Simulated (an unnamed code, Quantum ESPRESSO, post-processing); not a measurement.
# F-SiSi-F chair, 1 layer in a field-effect set-up, part 5 of 6

How rigid are the bands of F-SiSi-F chair, 1 layer under field-effect doping?

Quantum ESPRESSO 7.5; plane-wave DFT, PBE, GBRV ultrasoft pseudopotentials; geometry by the unnamed code with PAW datasets.

So far. Step 7 (Self-consistent run: charge 0.0232 e against a gate): The run needed 11 iterations to bring the estimated error under 1e-07 Ry. Step 8 (Valence density): The density integrates to 21.977 electrons, as the 21.98 of the input ask.

### Step 12. Density by pp.x

Contents of g2.rho.in:

```
&inputpp
  prefix = 'g2'
  outdir = './out'
  filplot = 'g2.rho.dat'
  plot_num = 0
/
```

On the command line:

```sh
OMP_NUM_THREADS=1 mpirun -n 4 pp.x -in g2.rho.in > g2.rho.out
```

This step gave:

* electrons by integration: 21.93 e

### Step 13. Electrostatic potential

The vacuum level is read from the electrostatic potential (plot_num = 11), averaged over planes.

Contents of g2.pot.in:

```
&inputpp
  prefix = 'g2'
  outdir = './out'
  filplot = 'g2.pot.dat'
  plot_num = 11
/
```

On the command line:

```sh
OMP_NUM_THREADS=1 mpirun -n 4 pp.x -in g2.pot.in > g2.pot.out
```

### Step 14. Bands along a path: charge 0.0697 e against a gate

Contents of g2.bands.in:

```
&control
  prefix = 'g2.bands'
  outdir = './out'
  pseudo_dir = './pseudo'
  calculation = 'bands'
  tefield = .true.
  dipfield = .true.
  gate = .true.
/
&system
  ibrav = 0
  nat = 4
  ntyp = 2
  ecutwfc = 40
  ecutrho = 200
  occupations = 'smearing'
  smearing = 'fd'
  degauss = 0.004
  edir = 3
  emaxpos = 0.210222
  eopreg = 0.01
  eamp = 0.0
  zgate = 0.222222
  block = .true.
  block_1 = 0.145594
  block_2 = 0.298851
  block_height = 2.0
  tot_charge = 0.0697
  nbnd = 17
/
&electrons
  conv_thr = 1e-07
  mixing_beta = 0.4
  electron_maxstep = 120
  mixing_mode = 'local-TF'
/
ATOMIC_SPECIES
  F   18.9984  f_pbe_v1.4.uspp.F.UPF
  Si  28.0850  si_pbe_v1.uspp.F.UPF
CELL_PARAMETERS angstrom
  3.96635356955569 0.00000000000000 0.00000000000000
  -1.98317678477785 3.43496295162632 -0.00000000000000
  0.00000000000000 -0.00000000000000 26.10000000000000
ATOMIC_POSITIONS crystal
  F   0.666666666667 0.333333333333 0.424219037566
  Si  0.666666666667 0.333333333333 0.486577139182
  Si  0.333333333333 0.666666666667 0.513422877535
  F   0.333333333333 0.666666666667 0.575780945716
K_POINTS crystal_b
4
  0.0000000000 0.0000000000 0.0000000000 14
  0.5000000000 0.0000000000 0.0000000000 14
  0.3333333333 0.3333333333 0.0000000000 14
  0.0000000000 0.0000000000 0.0000000000 1
```

On the command line:

```sh
cp -r out/g2.save out/g2.bands.save
cp out/g2.xml out/g2.bands.xml
OMP_NUM_THREADS=1 mpirun -n 4 pw.x -nk 4 -in g2.bands.in > g2.bands.out
```

Log:

```text
[banner, memory and clock lines left out]
Program PWSCF v.7.5 starts
[citation notice left out]

[...]
Message from routine setup:
[...]
bravais-lattice index     =            0
     lattice parameter (alat)  =       7.4953  a.u.
     unit-cell volume          =    2399.6649 (a.u.)^3
     number of atoms/cell      =            4
     number of atomic types    =            2
     number of electrons       =        21.93
     number of Kohn-Sham states=           17
     kinetic-energy cutoff     =      40.0000  Ry
     charge density cutoff     =     200.0000  Ry
     Exchange-correlation= SLA  PW   PBE  PBE
                           (   1   4   3   4   0   0   0)

[...]
PseudoPot. # 1 for F  read from file:
     ./pseudo/f_pbe_v1.4.uspp.F.UPF
     Pseudo is Ultrasoft, Zval =  7.0
     Generated by new atomic code, or converted to UPF format
     Using radial grid of  799 points,  4 beta functions with:
                l(1) =   0
                l(2) =   0
                l(3) =   1
                l(4) =   1
     Q(r) pseudized with  8 coefficients,  rinner =    0.950   0.950   0.950

     PseudoPot. # 2 for Si read from file:
     ./pseudo/si_pbe_v1.uspp.F.UPF
     Pseudo is Ultrasoft + core correction, Zval =  4.0
     Generated by new atomic code, or converted to UPF format
     Using radial grid of  899 points,  6 beta functions with:
                l(1) =   0
                l(2) =   0
                l(3) =   1
                l(4) =   1
                l(5) =   2
                l(6) =   2
     Q(r) pseudized with  8 coefficients,  rinner =    0.900   0.900   0.900
                                                       0.900   0.900

     atomic species   valence    mass     pseudopotential
     F                 7.00    18.99840     F ( 1.00)
     Si                4.00    28.08500     Si( 1.00)

      6 Sym. Ops. (no inversion) found

                                    s                        frac. trans.

      isym =  1     identity

 cryst.   s( 1) = (     1          0          0      )
                  (     0          1          0      )
                  (     0          0          1      )

 cart.    s( 1) = (  1.0000000  0.0000000  0.0000000 )
                  (  0.0000000  1.0000000  0.0000000 )
                  (  0.0000000  0.0000000  1.0000000 )

      isym =  2     120 deg rotation - cryst. axis [0,0,1]

 cryst.   s( 2) = (     0          1          0      )
                  (    -1         -1          0      )
                  (     0          0          1      )

 cart.    s( 2) = ( -0.5000000 -0.8660254  0.0000000 )
                  (  0.8660254 -0.5000000  0.0000000 )
                  (  0.0000000  0.0000000  1.0000000 )

      isym =  3     120 deg rotation - cryst. axis [0,0,-1]

 cryst.   s( 3) = (    -1         -1          0      )
                  (     1          0          0      )
                  (     0          0          1      )

 cart.    s( 3) = ( -0.5000000  0.8660254  0.0000000 )
                  ( -0.8660254 -0.5000000  0.0000000 )
                  (  0.0000000  0.0000000  1.0000000 )

      isym =  4     inv. 180 deg rotation - cart. axis [1,0,0]

 cryst.   s( 4) = (    -1          0          0      )
                  (     1          1          0      )
                  (     0          0          1      )

 cart.    s( 4) = ( -1.0000000 -0.0000000  0.0000000 )
                  (  0.0000000  1.0000000  0.0000000 )
                  (  0.0000000  0.0000000  1.0000000 )

      isym =  5     inv. 180 deg rotation - cryst. axis [0,1,0]

 cryst.   s( 5) = (     1          1          0      )
                  (     0         -1          0      )
                  (     0          0          1      )

 cart.    s( 5) = (  0.5000000  0.8660254  0.0000000 )
                  (  0.8660254 -0.5000000  0.0000000 )
                  (  0.0000000  0.0000000  1.0000000 )

      isym =  6     inv. 180 deg rotation - cryst. axis [1,1,0]

 cryst.   s( 6) = (     0         -1          0      )
                  (    -1          0          0      )
                  (     0          0          1      )

 cart.    s( 6) = (  0.5000000 -0.8660254  0.0000000 )
                  ( -0.8660254 -0.5000000  0.0000000 )
                  (  0.0000000  0.0000000  1.0000000 )

[...]
number of k points=    43  Fermi-Dirac smearing, width (Ry)=  0.0040
[...]
Dense  grid:   114499 G-vectors     FFT dimensions: (  36,  36, 225)

     Smooth grid:    81739 G-vectors     FFT dimensions: (  32,  32, 200)

     Adding charged plate to compensate the charge of the system - add_gatefield
     see PRB 89, 245406 (2014), works only for 2D systems perpendicular to z
                                i.e. 3rd lattice vector is (0,0,c)

        prefactor of the potential in [Ha a.u.]:     0.009001
               position of the gate within cell:     0.22222
         ion-gate + gate-gate contribution to the total energy:     3.856528
                         gate-gate contribution:     0.005157

        Adding potential to prevent charge spilling into region of the gate
        Potential is linearly increased and decreased within the first/last eopreg of block_size
        block_size =  0.15326 in units of unit cell length
        block_height =  2.00000 in Ry

     The potential is recalculated from file :
     ./out/g2.bands.save/charge-density

     negative rho (up, down):  1.323E-03 0.000E+00

     Adding external electric field

     Computed dipole along edir(3) :
        Elec. dipole         -1.2180 Ry au,         -3.0957 Debye
        Ion. dipole          -1.2141 Ry au,         -3.0859 Debye
        Dipole                0.7405 Ry au,          1.8822 Debye
        Dipole field          0.0039 Ry au,

        Potential amp.       -0.3787 Ry
        Total length         48.8286 bohr

     Starting wfcs are   16 randomized atomic wfcs +    1 random wfcs

     Band Structure Calculation
     Davidson diagonalization with overlap

     Computing kpt #:     1  of    11 on this pool

     Computing kpt #:     2  of    11 on this pool

     Computing kpt #:     3  of    11 on this pool

     Computing kpt #:     4  of    11 on this pool

     Computing kpt #:     5  of    11 on this pool

     Computing kpt #:     6  of    11 on this pool

     Computing kpt #:     7  of    11 on this pool

     Computing kpt #:     8  of    11 on this pool
     c_bands:  1 eigenvalues not converged

     Computing kpt #:     9  of    11 on this pool

     Computing kpt #:    10  of    11 on this pool

     Computing kpt #:    11  of    11 on this pool

     ethr =  4.56E-10,  avg # of iterations = 62.1

     End of band structure calculation

          k = 0.0000 0.0000 0.0000 ( 10257 PWs)   bands (ev):

   -29.5564 -29.0941 -15.2935 -12.0957 -10.5990 -10.2210 -10.2210  -9.7201
    -9.7201  -5.1294  -5.1294  -4.3655  -1.4139  -1.4129  -1.4129   0.6616
     1.1438

          k = 0.0357 0.0206 0.0000 ( 10273 PWs)   bands (ev):

   -29.5562 -29.0939 -15.2821 -12.0968 -10.6031 -10.2252 -10.2231  -9.7224
    -9.7214  -5.2678  -5.1526  -4.2838  -1.4434  -1.3606  -1.3276   0.6794
     1.1608

[...]
```

This step gave:

```
valence top, on the run's zero       : -5.129 eV
conduction bottom, on the run's zero : -4.366 eV
gap by band count                    : 0.7639 eV
```

Band numbers count within the set of bands kept for display. The electronic bands at the labelled points (eV, zero at the Fermi level; # counts the bands kept):

| point | #5 | #6 | #7 | #8 | #9 | #10 | #11 | #12 |
| --- | --- | --- | --- | --- | --- | --- | --- | --- |
| Γ | -4.46 | -4.46 | 0.13 | 0.13 | 0.89 | 3.84 | 3.84 | 3.84 |
| M | -4.56 | -4.33 | -3.60 | -0.96 | 1.85 | 4.13 | 4.92 | 8.37 |
| K | -4.77 | -4.00 | -3.82 | -2.25 | 4.63 | 4.63 | 6.35 | 6.50 |
| Γ | -4.46 | -4.46 | 0.13 | 0.13 | 0.89 | 3.84 | 3.84 | 3.84 |

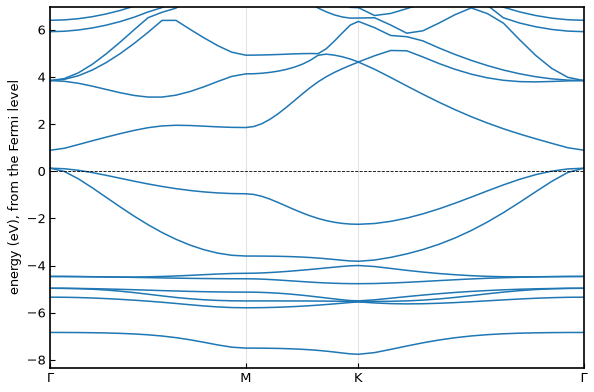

Electronic bands along the path.

An edge by band count lies at the Fermi level or within reach of the smearing, so that band is partly filled.

Along this path the valence top lies at Γ and the conduction bottom at Γ.

### Step 15. Induced charge

The planar mean oscillates, so the rows of the table below give means over windows of 2.5 Å about each position, cut where the curve ends. Its maxima inside the range that stand out by 2 % of the span (Å: e/Å³): 11.0: -0.00112, 11.7: 4.8e-4, 13.8: 5.4e-4. Its minima: 10.6: -0.00252, 11.3: -0.00155, 12.6: -0.00348, 15.1: -2.0e-4.

The planar mean by z; means over each step:

| z (Å) | planar mean (e/Å³) |
| --- | --- |
| 5.0 | 0 |
| 7.5 | -3.3e-6 |
| 10.0 | -0.00102 |
| 12.5 | -0.00114 |
| 15.0 | 1.1e-4 |
| 17.5 | 7.3e-7 |
| 20.0 | 0 |

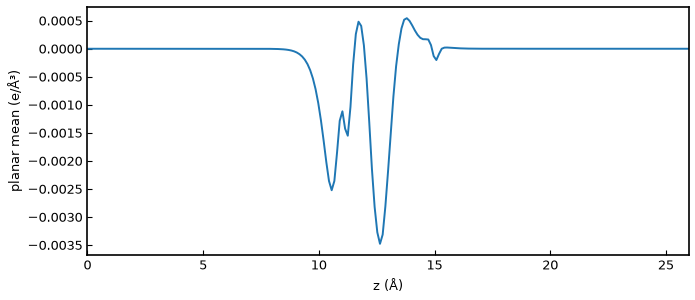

Planar mean against z.

Table of running integral, electrons below z by z:

| z (Å) | running integral, electrons below z (e/Å²) |
| --- | --- |
| 6 | 0 |
| 8 | -9.0e-7 |
| 10 | -4.4e-4 |
| 12 | -0.00270 |
| 14 | -0.00525 |
| 16 | -0.00512 |
| 18 | -0.00512 |
| 20 | -0.00512 |
| 22 | -0.00512 |
| 24 | -0.00512 |

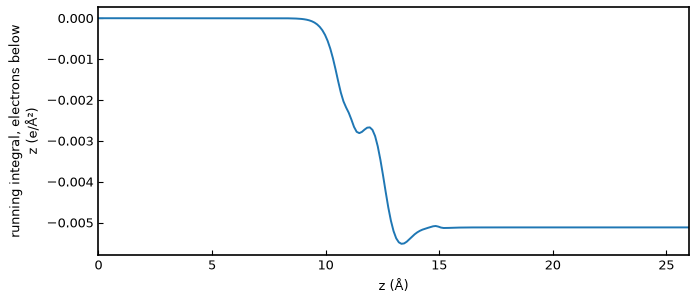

Running integral, electrons below z against z.

### Step 16. Ground state: charge 0.1394 e against a gate

Contents of g3.in:

```
&control
  prefix = 'g3'
  outdir = './out'
  pseudo_dir = './pseudo'
  calculation = 'scf'
  tprnfor = .true.
  tefield = .true.
  dipfield = .true.
  gate = .true.
/
&system
  ibrav = 0
  nat = 4
  ntyp = 2
  ecutwfc = 40
  ecutrho = 200
  occupations = 'smearing'
  smearing = 'fd'
  degauss = 0.004
  edir = 3
  emaxpos = 0.210222
  eopreg = 0.01
  eamp = 0.0
  zgate = 0.222222
  block = .true.
  block_1 = 0.145594
  block_2 = 0.298851
  block_height = 2.0
  tot_charge = 0.1394
  nbnd = 17
/
&electrons
  conv_thr = 1e-07
  mixing_beta = 0.4
  electron_maxstep = 120
  mixing_mode = 'local-TF'
  startingpot = 'file'
/
ATOMIC_SPECIES
  F   18.9984  f_pbe_v1.4.uspp.F.UPF
  Si  28.0850  si_pbe_v1.uspp.F.UPF
CELL_PARAMETERS angstrom
  3.96635356955569 0.00000000000000 0.00000000000000
  -1.98317678477785 3.43496295162632 -0.00000000000000
  0.00000000000000 -0.00000000000000 26.10000000000000
ATOMIC_POSITIONS crystal
  F   0.666666666667 0.333333333333 0.424219037566
  Si  0.666666666667 0.333333333333 0.486577139182
  Si  0.333333333333 0.666666666667 0.513422877535
  F   0.333333333333 0.666666666667 0.575780945716
K_POINTS automatic
  12 12 1 0 0 0
```

On the command line:

```sh
cp -r out/g2.save out/g3.save
OMP_NUM_THREADS=1 mpirun -n 4 pw.x -nk 4 -in g3.in > g3.out
```

Log:

```text
[banner, memory and clock lines left out]
Program PWSCF v.7.5 starts
[...]
Message from routine setup:
[...]
number of electrons       =        21.86
     number of Kohn-Sham states=           17
     kinetic-energy cutoff     =      40.0000  Ry
     charge density cutoff     =     200.0000  Ry
[...]
number of k points=    19  Fermi-Dirac smearing, width (Ry)=  0.0040
[...]
Dense  grid:   114499 G-vectors     FFT dimensions: (  36,  36, 225)
[...]
The initial density is read from file :
[...]
negative rho (up, down):  1.319E-03 0.000E+00
[...]
Starting wfcs are   16 randomized atomic wfcs +    1 random wfcs
[...]
negative rho (up, down):  1.156E-03 0.000E+00
[...]
estimated scf accuracy    <       0.02367248 Ry
[...]
negative rho (up, down):  1.887E-03 0.000E+00
[...]
estimated scf accuracy    <       0.01397693 Ry
[...]
negative rho (up, down):  4.872E-03 0.000E+00
[...]
estimated scf accuracy    <       0.00434546 Ry
[...]
negative rho (up, down):  6.189E-03 0.000E+00
[...]
estimated scf accuracy    <       0.00099406 Ry
[...]
negative rho (up, down):  5.349E-03 0.000E+00
[...]
estimated scf accuracy    <       0.00015348 Ry
[...]
negative rho (up, down):  2.388E-03 0.000E+00
[...]
estimated scf accuracy    <       0.00008367 Ry
[...]
negative rho (up, down):  1.854E-03 0.000E+00
[...]
estimated scf accuracy    <       0.00003184 Ry
[...]
negative rho (up, down):  1.134E-03 0.000E+00
[...]
estimated scf accuracy    <       0.00001209 Ry
[...]
negative rho (up, down):  1.081E-03 0.000E+00
[...]
estimated scf accuracy    <       0.00000292 Ry
[...]
negative rho (up, down):  1.123E-03 0.000E+00
[...]
estimated scf accuracy    <       0.00000274 Ry
[...]
negative rho (up, down):  1.212E-03 0.000E+00
[...]
estimated scf accuracy    <       0.00000076 Ry
[...]
negative rho (up, down):  1.260E-03 0.000E+00
[...]
estimated scf accuracy    <       0.00000050 Ry
[...]
negative rho (up, down):  1.318E-03 0.000E+00
[...]
Total length         48.8286 bohr
[...]
estimated scf accuracy    <       0.00000016 Ry
[...]
negative rho (up, down):  1.336E-03 0.000E+00
[...]
Computed dipole along edir(3) :
[...]
Dipole                1.4822 Ry au,          3.7674 Debye
        Dipole field          0.0078 Ry au,
        Potential amp.       -0.7580 Ry
        Total length         48.8286 bohr
[...]
the Fermi energy is    -6.0175 ev
!    total energy              =    -109.95369120 Ry
     estimated scf accuracy    <       0.00000006 Ry
     smearing contrib. (-TS)   =      -0.00039762 Ry
     internal energy E=F+TS    =    -109.95329359 Ry
[...]
one-electron contribution =    -699.84519298 Ry
     hartree contribution      =     352.09995382 Ry
     xc contribution           =     -27.21568297 Ry
     ewald contribution        =     257.26243795 Ry
     electric field correction =       0.01150448 Ry
     gate field correction     =       7.73368611 Ry
     convergence has been achieved in  14 iterations
     negative rho (up, down):  1.336E-03 0.000E+00
[...]
Total force =     0.054781     Total SCF correction =     0.000441
[...]
```

Read from the output:

```
Fermi energy : -6.018 eV
```

### Step 17. Valence density

Contents of g3.rho.in:

```
&inputpp
  prefix = 'g3'
  outdir = './out'
  filplot = 'g3.rho.dat'
  plot_num = 0
/
```

On the command line:

```sh
OMP_NUM_THREADS=1 mpirun -n 4 pp.x -in g3.rho.in > g3.rho.out
```

Read from the output:

* electrons by integration: 21.86 e

### Step 18. Electrostatic potential

Contents of g3.pot.in:

```
&inputpp
  prefix = 'g3'
  outdir = './out'
  filplot = 'g3.pot.dat'
  plot_num = 11
/
```

On the command line:

```sh
OMP_NUM_THREADS=1 mpirun -n 4 pp.x -in g3.pot.in > g3.pot.out
```

Each curve counts from the Fermi level of its own run.

The runs together. Table of potential energy by z:

| z (Å) | 1.7×10¹³ holes per cm² (eV) | 5.1×10¹³ holes per cm² (eV) | 1.02×10¹⁴ holes per cm² (eV) |
| --- | --- | --- | --- |
| 0 | 6.50 | 6.61 | 6.76 |
| 2 | 6.50 | 6.61 | 6.76 |
| 4 | 27.4 | 27.5 | 27.6 |
| 6 | 35.4 | 38.8 | 44.0 |
| 8 | 7.56 | 9.78 | 13.1 |
| 10 | 6.80 | 7.80 | 9.29 |
| 12 | -0.592 | -0.349 | -6.0e-4 |
| 14 | -1.95 | -1.85 | -1.71 |
| 16 | 6.28 | 6.38 | 6.53 |
| 18 | 6.50 | 6.61 | 6.76 |
| 20 | 6.50 | 6.61 | 6.76 |
| 22 | 6.50 | 6.61 | 6.76 |
| 24 | 6.50 | 6.61 | 6.76 |

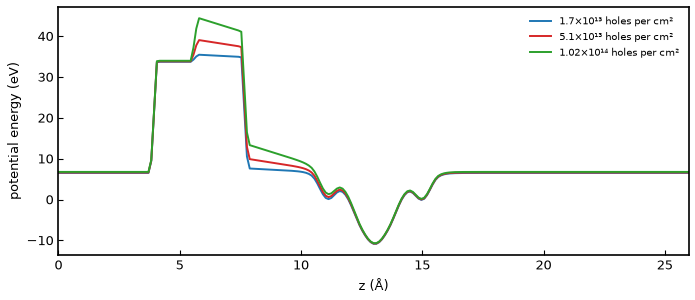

Potential energy, plotted against z.

(Continued in part 6 of 6.)

[Logs are printed without paths, hosts, clocks, repeated set-up lines and the standing remarks that a program may print on its own settings, such as how far it seeks lower states.]

[Hosts, paths, dates, database ids (printed as entryN), source tags and the programs' standing remarks are cut or masked in the printed files.]

[Maps of the electrostatic potential energy from the unnamed code leave out the sawtooth potential of an applied field or a dipole correction, so their vacuum need not be flat; planar profiles and work functions include it.]
